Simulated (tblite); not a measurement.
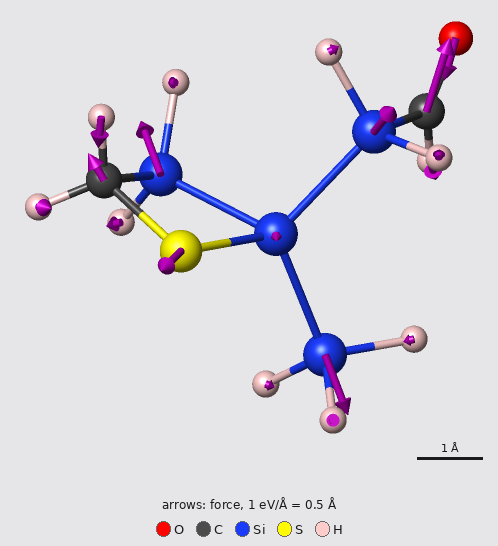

Starting geometry of C$_{2}$H$_{10}$OSSi$_{4}$ with the computed forces as purple arrows. A ball-and-stick model, seen at a tilt.

These are results of GFN2-xTB geometry optimisation, gas phase (tblite 0.8.0), not measurements. 

Q: What follows when this structure is relaxed?

A: It isn't relaxed: the largest force vector, on a C atom, is 2.46 eV/Å. The final displacements have little in common with the starting forces (cosine between the two patterns 0.21). Over 212 geometry steps the energy falls by 1.154 eV. The largest move after the best rigid fit is that of the O atom, 2.15 Å. Largest moves by element: O 2.15 Å, H 1.63 Å, Si 0.36 Å, C 0.24 Å, S 0.19 Å. Among the contacts that change: Si–Si 2.210 → 2.356 Å, S–Si 2.133 → 2.234 Å, C–Si 1.877 → 1.920 Å, C–H 1.123 → 1.088 Å. Bond angles that change, for instance: Si–Si–H 108.4° → 124.3°, C–Si–Si 105.7° → 90.3°, Si–Si–H 112.3° → 122.7°. Among other motions, torsion angles change about C–Si by about 150°. Cost: 5.1 s on 1 thread of Arm Neoverse N1, on a shared host.
